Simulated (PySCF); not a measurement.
## NMR shielding calculation, with input and output: C₄H₁₂O₄Si

System: C₄H₁₂O₄Si, SMILES CO[Si](OC)(OC)OC.
Method: GIAO CAM-B3LYP/6-31G* NMR shielding, non-relativistic, gas phase (PySCF 2.14.0).

Some settings of this run were made unusual or wrong on purpose. The geometry comes from this level: MMFF94s. Figures and captions count atoms from 1; the log counts them from 0 in places.

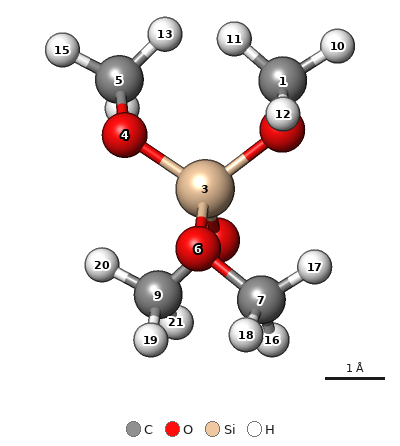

*The structure as given in the input (ball-and-stick view, seen at a tilt; atoms are numbered from 1 in the order of the input).*

The input
```
{"job": {"xc": "CAM-B3LYP", "basis": "6-31G*", "kind": "nmr", "pop": false}, "charge": 0, "multiplicity": 1}
C     -2.045200     1.526700    -0.671900
O     -1.634800     0.291100    -0.146400
Si     0.008700    -0.003800     0.001600
O      0.680900     1.151100     0.980700
C      0.216800     1.239100     2.332900
O      0.695600     0.077500    -1.507000
C      0.255500    -0.819600    -2.508000
O      0.252000    -1.504400     0.649100
C      1.584100    -1.951700     0.843800
H     -3.152500     1.536000    -0.678100
H     -1.723900     2.366900    -0.051400
H     -1.712100     1.659400    -1.700800
H     -0.850200     1.505700     2.374100
H      0.402300     0.313300     2.879300
H      0.774400     2.049500     2.822400
H      0.434200    -1.863300    -2.204700
H     -0.805200    -0.671000    -2.731700
H      0.823900    -0.629700    -3.417100
H      2.126500    -2.006200    -0.098500
H      2.119600    -1.301600     1.554500
H      1.540300    -2.948200     1.276600
```

The first line tells a small driver script what to run in PySCF; the rest is the geometry in Å.

Run on 1 CPU thread, shared host.

Run as:
```bash
OMP_NUM_THREADS=1 python <driver script> task.json out
```

Output
```
coarse grid: 17752 points
cycle   1  E = -749.7999496467  dE =  1.217e+00  |g| = 1.145e+00  |ddm| = 4.041e+00
cycle   2  E = -749.7085239177  dE =  9.143e-02  |g| = 1.374e+00  |ddm| = 1.815e+00
cycle   3  E = -750.0461770698  dE = -3.377e-01  |g| = 4.336e-02  |ddm| = 9.866e-01
cycle   4  E = -750.0465735148  dE = -3.964e-04  |g| = 1.428e-02  |ddm| = 4.167e-02
cycle   5  E = -750.0466158793  dE = -4.236e-05  |g| = 6.016e-03  |ddm| = 1.704e-02
cycle   6  E = -750.0466235484  dE = -7.669e-06  |g| = 1.353e-03  |ddm| = 4.789e-03
final grid: 166056 points
cycle   7  E = -749.9590972684  dE = -1.892e-05  |g| = 4.938e-03  |ddm| = 1.217e-02
cycle   8  E = -749.9590984324  dE = -1.164e-06  |g| = 4.699e-03  |ddm| = 7.103e-03
cycle   9  E = -749.9591031762  dE = -4.744e-06  |g| = 6.715e-04  |ddm| = 3.251e-03
cycle  10  E = -749.9591032575  dE = -8.130e-08  |g| = 1.493e-04  |ddm| = 5.534e-04
cycle  11  E = -749.9591032619  dE = -4.359e-09  |g| = 4.591e-05  |ddm| = 1.592e-04
cycle  12  E = -749.9591032623  dE = -4.525e-10  |g| = 1.445e-05  |ddm| = 5.593e-05
```

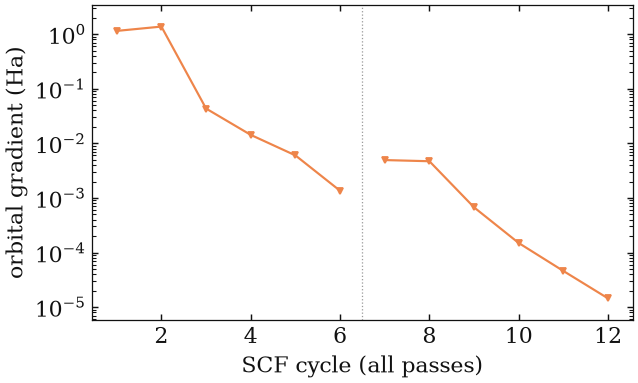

*Convergence of the self-consistent field: orbital gradient against the SCF cycle. The dotted line marks the change from a coarse to the final integration grid.*

The first 6 cycles use a coarse grid, the final grid takes over at cycle 7, and the field converges after 12 cycles in all.

```
converged SCF energy = -749.9591032623

GIAO shielding tensors (ppm)
atom      isotropic    diamagn.    paramagn.     s11        s22        s33       span
  0 C      146.219     242.217     -95.998    122.120    124.836    191.701     69.581
  1 O      323.875     394.478     -70.603    288.888    315.429    367.308     78.420
  2 Si     465.196     884.559    -419.362    454.767    469.482    471.340     16.573
  3 O      322.213     393.982     -71.769    292.923    313.487    360.229     67.305
  4 C      144.488     242.580     -98.092    119.435    122.538    191.491     72.056
  5 O      324.546     394.269     -69.723    291.997    316.291    365.348     73.351
  6 C      145.852     243.087     -97.235    121.316    124.589    191.653     70.337
  7 O      325.155     394.157     -69.002    293.294    317.794    364.378     71.084
  8 C      145.960     242.854     -96.893    120.916    124.735    192.230     71.314
  9 H       28.410      28.454      -0.044     24.201     25.934     35.095     10.894
 10 H       28.679      29.691      -1.011     23.722     27.331     34.986     11.264
 11 H       28.714      29.722      -1.009     23.725     27.322     35.095     11.370
 12 H       28.480      29.463      -0.982     23.599     27.160     34.683     11.084
 13 H       28.658      29.661      -1.003     23.733     27.317     34.924     11.190
 14 H       28.516      28.561      -0.045     24.420     26.035     35.093     10.673
 15 H       28.497      29.581      -1.084     23.437     27.236     34.820     11.383
 16 H       28.598      29.715      -1.116     23.591     27.290     34.913     11.323
 17 H       28.727      28.945      -0.218     24.635     26.210     35.337     10.702
 18 H       28.716      29.736      -1.020     23.723     27.369     35.056     11.333
 19 H       28.495      29.477      -0.982     23.491     27.214     34.780     11.290
 20 H       28.746      28.912      -0.166     24.599     26.241     35.396     10.797
```

Outcome

| quantity | value |
| --- | --- |
| outcome | converged |
| total energy | −749.959103 hartree |
| HOMO | −9.21 eV |
| LUMO | 2.81 eV |
| dipole moment | 0.30 D |
| isotropic shielding, C | 144.5 to 146.2 ppm |
| isotropic shielding, O | 322.2 to 325.2 ppm |
| isotropic shielding, Si | 465.2 ppm |
| isotropic shielding, H | 28.4 to 28.7 ppm |
| wall time | 26 s |
| peak memory | 0.89 GiB |

Some settings of this run were drawn to be unusual or wrong. It converged; results that depend on the unusual settings are not reference values.

Hardware: one thread of Arm Neoverse V2. The machine was shared with other jobs.
